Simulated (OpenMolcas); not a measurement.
## Run report: GeF4, single-point calculation (part 1 of 4)

- system: GeF4
- method: CASSCF/ANO-S-VDZP (OpenMolcas 26.06)

The geometry comes from this level: PBE0-D4/def2-TZVP.

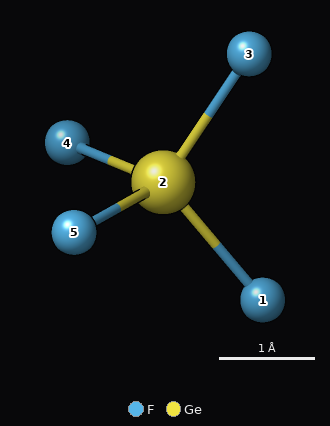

The structure as given in the input (ball-and-stick view, seen at a tilt; atoms are numbered from 1 in the order of the input). Sticks mark near contacts. Bond lengths as drawn: F–Ge 1.69 Å.

### Summary

```csv
quantity,value
outcome,converged
total energy,−2473.381448 hartree
CASSCF energy,−2473.381448 hartree
basis functions,83
hardware,"1 thread of Intel Xeon (Granite Rapids), 64 GiB of memory available, shared host"
wall time,6.9 s
peak memory,0.14 GiB
```

### Remarks

Further notes kept with the run: an active orbital turned away from the chosen space.

### Input file
```
>>> EXPORT MOLCAS_PRINT=2
&GATEWAY
BasisSet
F.ANO-S-VDZP....
F1 -0.454480 0.095450 1.626500 angstrom
F3 1.278170 -1.095570 -0.164850 angstrom
F4 -1.316060 -0.525960 -0.923330 angstrom
F5 0.492370 1.526090 -0.538320 angstrom
End of Basis
BasisSet
Ge.ANO-S-VDZP....
Ge2 0.000000 0.000000 0.000000 angstrom
End of Basis
RICD
&SEWARD
&RASSCF
FileOrb=$CurrDir/step1.ScfOrb
Spin=1
Nactel=2 0 0
Inactive=33
Ras2=2
OrbListing=Few
```

Launch command:
```bash
export MOLCAS_MEM=1860
pymolcas step2.inp > step2.log
```

### Output
```
--- Start Module: gateway ---

                                              &GATEWAY

                       available to each process: 1.9 GB of memory, 1 thread

++    Symmetry information:
      ---------------------

                    Character Table for C1

                             E
                    a        1  x, y, xy, Rz, z, xz, Ry, yz, Rx, I
--

++    Basis set information:
      ----------------------

      Basis set label: F.ANO-S...3S2P1D.

      Electronic valence basis set:
      ------------------
      Associated Effective Charge   9.000000 au
      Associated Actual Charge      9.000000 au
      Nuclear Model: Point charge

      Shell  nPrim  nBasis  Cartesian Spherical Contaminant
         s      10       3        X
         p       6       2        X
         d       3       1                 X

      Basis set label: GE.ANO-S...5S4P2D.

      Electronic valence basis set:
      ------------------
      Associated Effective Charge  32.000000 au
      Associated Actual Charge     32.000000 au
      Nuclear Model: Point charge

      Shell  nPrim  nBasis  Cartesian Spherical Contaminant
         s      17       5        X
         p      15       4        X
         d       9       2                 X
--

++    Molecular structure info:
      -------------------------

                    ************************************************
                    **** Cartesian Coordinates / bohr, angstrom ****
                    ************************************************

     Center  Label                x              y              z                     x              y              z
        1      F1              -0.858843       0.180374       3.073640             -0.454480       0.095450       1.626500
        2      F3               2.415391      -2.070327      -0.311521              1.278170      -1.095570      -0.164850
        3      F4              -2.486993      -0.993920      -1.744841             -1.316060      -0.525960      -0.923330
        4      F5               0.930444       2.883892      -1.017277              0.492370       1.526090      -0.538320
        5      GE2              0.000000       0.000000       0.000000              0.000000       0.000000       0.000000

                    ***************************************
                    *    InterNuclear Distances / bohr    *
                    ***************************************

               1 F1            2 F3            3 F4            4 F5            5 GE2
    1 F1       0.000000
    2 F3       5.219730        0.000000
    3 F4       5.219923        5.219811        0.000000
    4 F5       5.219785        5.219909        5.219737        0.000000
    5 GE2      3.196468        3.196469        3.196479        3.196469        0.000000

                    *******************************************
                    *    InterNuclear Distances / angstrom    *
                    *******************************************

               1 F1            2 F3            3 F4            4 F5            5 GE2
    1 F1       0.000000
    2 F3       2.762162        0.000000
    3 F4       2.762264        2.762205        0.000000
    4 F5       2.762191        2.762257        2.762166        0.000000
    5 GE2      1.691498        1.691499        1.691504        1.691499        0.000000
--

            Nuclear Potential Energy            453.50414439 au

--- Stop Module: gateway /rc=_RC_ALL_IS_WELL_ ---

--- Start Module: seward ---

                                              &SEWARD

                       available to each process: 1.9 GB of memory, 1 thread

               SEWARD will generate:
                  Multipole Moment integrals up to order  2
                  Kinetic Energy integrals
                  Nuclear Attraction integrals (point charge)
                  One-Electron Hamiltonian integrals
                  Velocity integrals
                  Orbital angular momentum around (  0.0000   0.0000   0.0000 )
                  Velocity quadrupole around (  0.0000   0.0000   0.0000 )
                  RI decomposed two-electron repulsion integrals stored Cholesky style
                   - acCD auxiliary basis
                   - CD Threshold:   1.00E-04

                   Integrals are discarded if absolute value <: 1.00E-14
                   Integral cutoff threshold is set to       <: 1.00E-16

            Nuclear Potential Energy            453.50414439 au

      Basis set specifications :
      Symmetry species         a
      Basis functions           83

--- Stop Module: seward /rc=_RC_ALL_IS_WELL_ ---
--- Module seward spent 1 second ---

--- Start Module: rasscf ---

                                              &RASSCF

                       available to each process: 1.9 GB of memory, 1 thread

      Header of the ONEINT file:
      --------------------------

      OrdInt status: non-squared

      Cartesian coordinates in angstrom:
      -----------------------------------------------------
      No.  Label        X            Y            Z
      -----------------------------------------------------
       1   F1        -0.45448000   0.09545000   1.62650000
       2   F3         1.27817000  -1.09557000  -0.16485000
       3   F4        -1.31606000  -0.52596000  -0.92333000
       4   F5         0.49237000   1.52609000  -0.53832000
       5   GE2        0.00000000   0.00000000   0.00000000
      -----------------------------------------------------
      Nuclear repulsion energy =  453.50414439

++    Wave function specifications:
      -----------------------------

      Number of closed shell electrons          66
      Number of electrons in active shells       2
      Max number of holes in RAS1 space          0
      Max nr of electrons in RAS3 space          0
      Number of inactive orbitals               33
      Number of active orbitals                  2
      Number of secondary orbitals              48
      Spin quantum number                      0.0
      State symmetry                             1
--

++    Orbital specifications:
      -----------------------

      Symmetry species                           1
                                                 a
      Frozen orbitals                            0
      Inactive orbitals                         33
      Active orbitals                            2
      RAS1 orbitals                              0
      RAS2 orbitals                              2
      RAS3 orbitals                              0
      Secondary orbitals                        48
      Deleted orbitals                           0
      Number of basis functions                 83
--

++    CI expansion specifications:
      ----------------------------

      Number of CSFs                             3
      Number of spin combinations                3
      Number of determinants                     4
      Number of root(s) required                 1
      Root chosen for geometry opt.              1
      CI root used                               1

      highest root included in the CI            1
      max. size of the explicit Hamiltonian      3
--

++    Optimization specifications:
      ----------------------------

      RASSCF algorithm: LK RI/DF
      Maximum number of macro iterations       200
      Maximum number of SX iterations          100
      Threshold for RASSCF energy            1.000E-08
      Threshold for max MO rotation          1.000E-01
      Threshold for max BLB element          1.000E-04
      Level shift parameter                  5.000E-01
      Make Quasi-Newton update
--

      The MO-coefficients are taken from the file:
      step1.ScfOrb
      Title: SCF orbitals

      Total molecular charge    0.00

      ************************************************************************************************************************
      *                                            Wave function control section                                             *
      ************************************************************************************************************************

                                         RASSCF iterations: Energy and convergence statistics
                                         ----------------------------------------------------

          iter iter root      energy       change     param      element    value   shift minimum  type update hh:mm:ss
 Nr of preliminary CI iterations:   1
      Total energies have been shifted. Add                -2000.00 au
        1   1    8    1  -473.36165360    0.00E+00   1.18E-01*  19  35 1 -9.29E-05   0.00   0.00    SX    NO    0:00:00
        2   1    7    1  -473.36172367   -7.01E-05* -1.29E-01*  19  35 1 -2.02E-04*  0.00   0.00    SX    NO    0:00:00
        3   1    8    1  -473.36185223   -1.29E-04* -1.46E-01*  19  35 1 -2.54E-04*  0.00   0.00    SX    NO    0:00:00
        4   1    9    1  -473.36219761   -3.45E-04* -1.76E-01*  20  35 1 -5.82E-04*  0.00   0.00    SX    NO    0:00:00
        5   1   12    1  -473.36323615   -1.04E-03* -1.13E-01*  27  35 1  1.97E-03*  0.00   2.50    LS   YES    0:00:00
        6   1   13    1  -473.36389268   -6.57E-04*  1.34E-01*  27  35 1  2.73E-03*  0.00   1.61    QN   YES    0:00:00
        7   1   13    1  -473.36494972   -1.06E-03*  1.73E-01*  27  35 1  3.14E-03*  0.00   1.80    QN   YES    0:00:00
        8   1   16    1  -473.36591051   -9.61E-04*  6.48E-02   34  41 1 -2.10E-03*  0.00   0.96    QN   YES    0:00:00
        9   1   16    1  -473.36666821   -7.58E-04* -7.44E-02   27  35 1  3.42E-03*  0.00   2.50    SX   YES    0:00:00
       10   1   14    1  -473.36929585   -2.63E-03* -6.71E-02   27  35 1  3.32E-03*  0.00   2.50    LS   YES    0:00:00
       11   1   14    1  -473.37171214   -2.42E-03* -1.49E-01*  34  67 1  4.25E-03*  0.00   2.31    QN   YES    0:00:00
       12   1   15    1  -473.37416525   -2.45E-03*  2.47E-02   34  67 1  3.65E-03*  0.00   0.89    QN   YES    0:00:00
       13   1   15    1  -473.37479668   -6.31E-04*  4.41E-02   34  63 1  3.09E-03*  0.00   1.93    SX   YES    0:00:00
       14   1   13    1  -473.37588881   -1.09E-03*  3.54E-02   34  63 1  2.35E-03*  0.00   1.45    QN   YES    0:00:00
       15   1   13    1  -473.37627028   -3.81E-04* -3.89E-02   27  35 1 -8.82E-04*  0.00   1.69    QN   YES    0:00:00
       16   1   14    1  -473.37663079   -3.61E-04*  7.69E-02   34  63 1 -1.13E-03*  0.00   2.10    QN   YES    0:00:00
       17   1   15    1  -473.37728883   -6.58E-04* -1.04E-01*  34  63 1 -2.98E-03*  0.00   2.18    QN   YES    0:00:00
       18   1   15    1  -473.37804977   -7.61E-04*  7.65E-02   34  63 1 -5.15E-03*  0.00   1.44    QN   YES    0:00:00
       19   1   16    1  -473.37856063   -5.11E-04* -3.82E-02   34  63 1 -5.27E-03*  0.00   1.53    QN   YES    0:00:00
       20   1   14    1  -473.37892838   -3.68E-04*  3.00E-02   34  51 1  3.49E-03*  0.00   1.33    QN   YES    0:00:00
       21   1   14    1  -473.37859438    3.34E-04*  7.67E-02   20  35 1 -2.88E-03*  0.00  -0.50    QN   YES    0:00:00
       22   1   15    1  -473.37959554   -1.00E-03*  6.74E-02   34  51 1  3.76E-03*  0.00   2.33    LS   YES    0:00:00
       23   1   15    1  -473.38009997   -5.04E-04*  3.15E-02   34  51 1  4.78E-03*  0.00   1.53    QN   YES    0:00:00
       24   1   14    1  -473.38074939   -6.49E-04*  4.93E-02   34  51 1  3.01E-03*  0.00   1.65    QN   YES    0:00:00
       25   1   13    1  -473.38117460   -4.25E-04*  2.49E-02   30  35 1  1.53E-03*  0.00   1.33    QN   YES    0:00:00
       26   1   12    1  -473.38132435   -1.50E-04* -1.10E-02   34  63 1  9.95E-04*  0.00   1.12    QN   YES    0:00:00
       27   1   12    1  -473.38138005   -5.57E-05* -1.52E-02   34  63 1  7.37E-04*  0.00   1.82    QN   YES    0:00:00
       28   1   12    1  -473.38142552   -4.55E-05* -9.55E-03   24  35 1 -4.59E-04*  0.00   1.45    QN   YES    0:00:00
       29   1   12    1  -473.38144096   -1.54E-05* -3.96E-03   34  48 1 -2.37E-04*  0.00   1.37    QN   YES    0:00:00
       30   1   11    1  -473.38144543   -4.47E-06*  1.58E-03   34  48 1 -1.79E-04*  0.00   1.24    QN   YES    0:00:00
       31   1   11    1  -473.38144660   -1.17E-06*  9.44E-04   23  35 1  1.01E-04*  0.00   1.22    QN   YES    0:00:00
       32   1    9    1  -473.38144706   -4.56E-07* -1.05E-03   24  35 1  6.56E-05   0.00   1.42    QN   YES    0:00:00
       33   1    9    1  -473.38144731   -2.46E-07* -8.37E-04   34  63 1  3.22E-05   0.00   1.55    QN   YES    0:00:00
       34   1    9    1  -473.38144743   -1.26E-07*  8.07E-04   30  35 1 -2.81E-05   0.00   1.53    QN   YES    0:00:00
       35   1    9    1  -473.38144752   -8.60E-08*  1.04E-03   30  35 1 -3.42E-05   0.00   1.70    QN   YES    0:00:00
       36   1    9    1  -473.38144760   -8.43E-08*  8.98E-04   34  41 1 -2.98E-05   0.00   1.63    QN   YES    0:00:00
       37   1    8    1  -473.38144766   -5.88E-08* -3.81E-04   34  44 1 -2.38E-05   0.00   1.39    QN   YES    0:00:00
       38   1    8    1  -473.38144768   -2.12E-08* -9.40E-05   34  44 1 -1.29E-05   0.00   1.32    QN   YES    0:00:00
       39   1    6    1  -473.38144768   -3.53E-09  -2.87E-05   31  54 1  5.11E-06   0.00   1.05    QN   YES    0:00:00
      Convergence after 39 iterations
       40   1    6    1  -473.38144769   -5.53E-10  -2.87E-05   28  54 1  2.38E-06   0.00   1.05    QN   YES    0:00:00

      ************************************************************************************************************************
                                                      Wave function printout:
                       occupation of active orbitals, and spin coupling of open shells (u,d: Spin up or down)
      ************************************************************************************************************************

      Note: transformation to natural orbitals
      has been made, which may change the order of the CSFs.

      printout of CI-coefficients larger than  0.05 for root  1
      energy=   -2473.381448
      conf/sym  11     Coeff  Weight
             1  20   0.99490 0.98982
             3  02  -0.10091 0.01018

      Natural orbitals and occupation numbers for root  1
      sym 1:   1.979633   0.020367

      ************************************************************************************************************************
      *                                                    Final results                                                     *
      ************************************************************************************************************************

++    Final optimization conditions:
      ------------------------------

      Average CI energy                           -2473.38144769
      RASSCF energy for state  1                  -2473.38144769
      Super-CI energy                                -0.00000000
      RASSCF energy change                           -0.00000000
      Max change in MO coefficients              -4.445E-05
      Max non-diagonal density matrix element    -2.872E-05
      Maximum BLB matrix element                  2.381E-06
      (orbital pair  28,  54 in symmetry   1)
      Norm of electronic gradient            1.648E-05
--

      Final state energy(ies):
      ------------------------

::    RASSCF root number  1 Total energy:  -2473.38144769

++    Molecular orbitals:
      -------------------

      Pseudonatural active orbitals and approximate occupation numbers

      Molecular orbitals for symmetry species 1: a

      Orbital                 1         2         3         4         5         6         7         8         9        10
      Energy          -405.4202  -52.3231  -46.4124  -46.4124  -46.4124  -26.3465  -26.3368  -26.3368  -26.3368   -7.3848
      Occ. No.           2.0000    2.0000    2.0000    2.0000    2.0000    2.0000    2.0000    2.0000    2.0000    2.0000
```
